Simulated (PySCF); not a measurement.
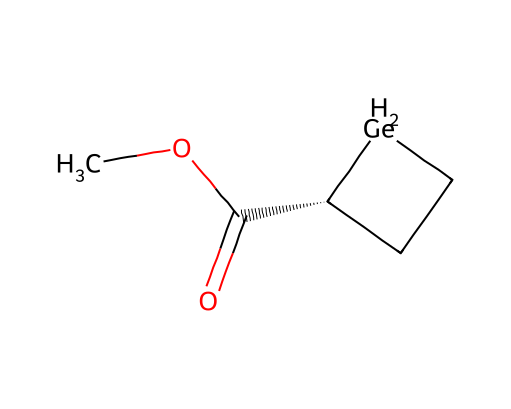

Skeletal drawing of a molecule.

> Transcribe the drawing into SMILES.

COC(=O)[C@H]1C[CH2][GeH2]1

> Give the formula, hydrogens included.

C5H10GeO2.

> An optimisation with GFN2-xTB gave a structure of which point group?

C1.

The parts below concern this one geometry. Atoms keep their numbers from picture to picture. The computed structure is the end point of a GFN2-xTB optimisation. No frequency run is at hand to confirm it as a minimum.

Dipole moment

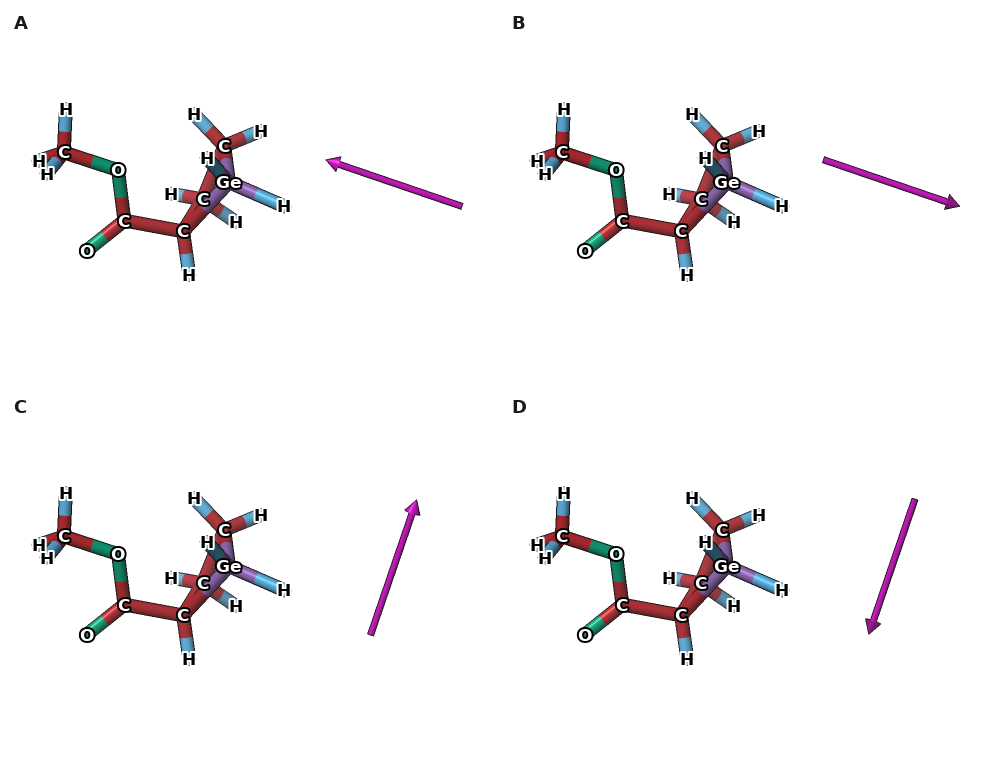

The same molecule four times, each with an arrow. No frequency run is at hand to confirm it as a minimum. Level of theory: PBE0/pcSseg-1, gas phase (PySCF 2.14.0).

> Which arrow points along the dipole moment, from the negative to the positive end?

C. The dipole moment is 2.20 D.

Ring current

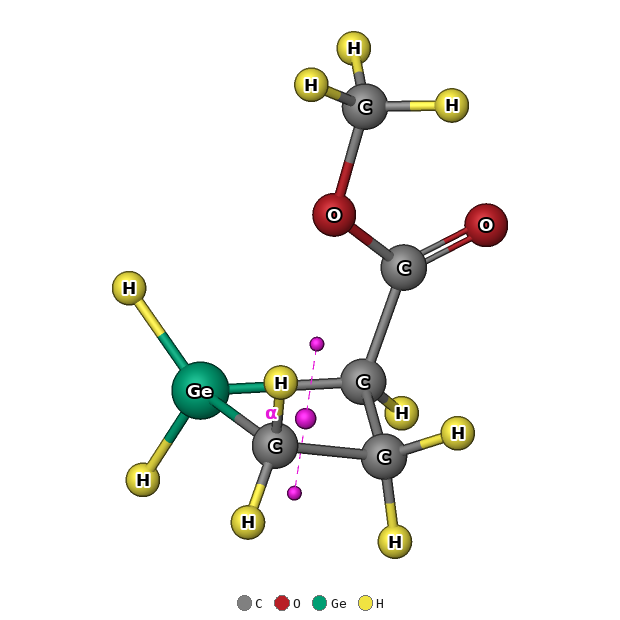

The small points mark where nucleus-independent chemical shifts (NICS) were computed: at the centre of each lettered ring and 1 Å above and below it. No frequency run is at hand to confirm it as a minimum. Method: GIAO PBE0/pcSseg-1 NMR shielding, non-relativistic, gas phase (PySCF 2.14.0).

Give NICS(0), NICS(1) and the out-of-plane component NICS(1)zz for each ring (means of the two sides).

| ring | members | NICS(0) | NICS(1) | NICS(1)zz |
| --- | --- | --- | --- | --- |
| α | C3Ge | 1.1 | −0.1 | 2.7 |

Values in ppm.

NMR shielding

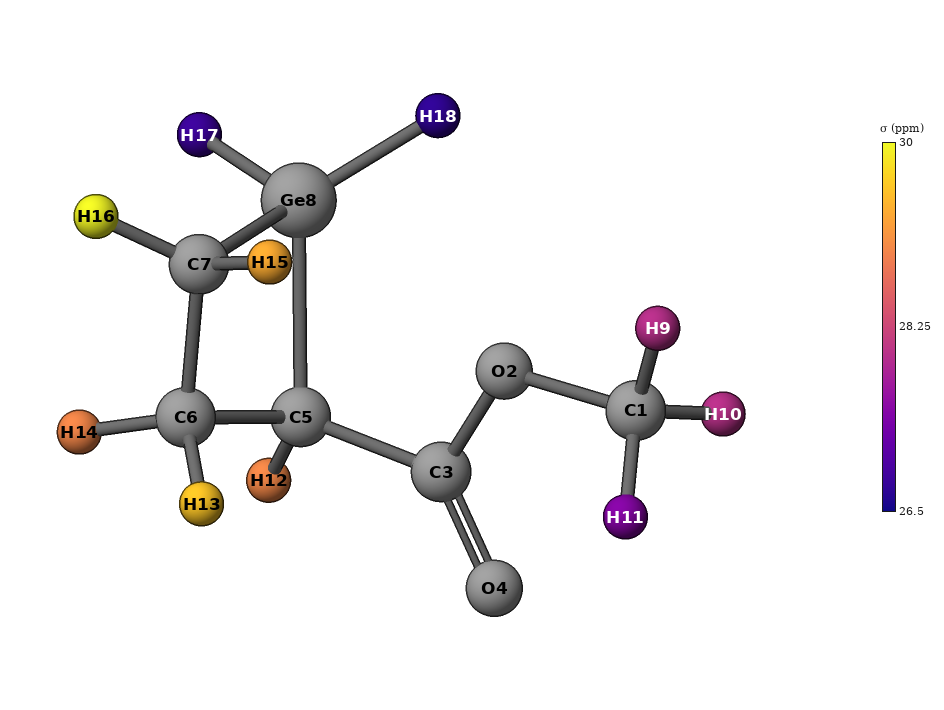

Atoms are coloured by their isotropic NMR shieldings (H only, the others grey). No frequency run is at hand to confirm it as a minimum. Level of theory: GIAO PBE0/pcSseg-1 NMR shielding, non-relativistic, gas phase (PySCF 2.14.0).

> Which H atom is the most shielded (lowest chemical shift)?

H16 (29.97 ppm).

> Which H atom is the least shielded (highest chemical shift)?

H18 (26.72 ppm).

> How wide is the range of H shifts?

3.25 ppm.

List the isotropic NMR shieldings of the H atoms.

```
atom  σ (ppm)
  H9    27.98
 H10    28.00
 H11    27.47
 H12    29.00
 H13    29.58
 H14    28.99
 H15    29.35
 H16    29.97
 H17    26.83
 H18    26.72
```

The geometry is semi-empirical. Around Ge such bond lengths and angles can be off by a tenth of an ångström or more and by several degrees, and values that hang on the shape move with them.

The PBE0/pcSseg-1 NMR shielding run behind this (18 atoms in its input) needed 46 s on one thread (processor not recorded).
